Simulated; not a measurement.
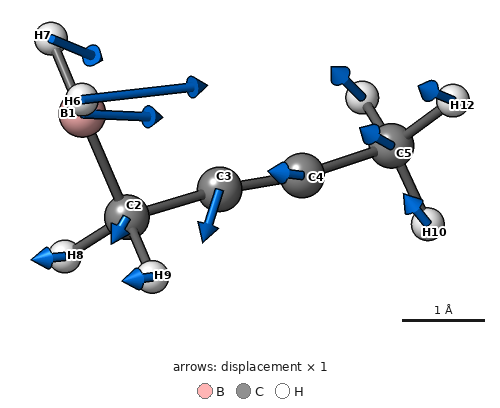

A relaxation of C₄H₇B (coarse preliminary run). The starting structure is drawn; blue arrows show the displacements, at their true length. The two geometries are superimposed by the best rigid fit.

A ball-and-stick model, seen from a free direction.

The start comes from a force field.

Computed with an electronic-structure code, RKS PBE-D4/def2-SVP. Settings: force threshold 0.03 eV/Å; at most 200 steps.

**Atoms of which element are displaced furthest, and by how much?**

Hydrogen: up to 1.85 Å, against 1.28 Å for boron.

**What did the optimiser do to the structure, and how much energy did it gain?**

The atom that moves furthest after the best rigid fit is an H atom (1.85 Å). Largest moves by element: H 1.85 Å, B 1.28 Å, C 0.70 Å. Some distances before and after: B–C 3.567 → 1.787 Å, B–C 2.441 → 1.741 Å, B–C 1.524 → 1.713 Å, C–C 1.466 → 1.414 Å. New bonds form: B–C (3.57 → 1.79 Å). Bond angles that change, for instance: B–C–C 109.5° → 66.9°, C–C–C 174.0° → 135.6°, C–C–C 172.4° → 156.6°. The energy falls by 63.1 kJ/mol in 19 accepted moves (20 points after the start). The largest force component goes from 1.9 to 0.0046 eV/Å. The line search rejected the trial step at point 9 of the run, counted from 0. The run took 22 s on 4 threads of Arm Neoverse V1 (shared host).
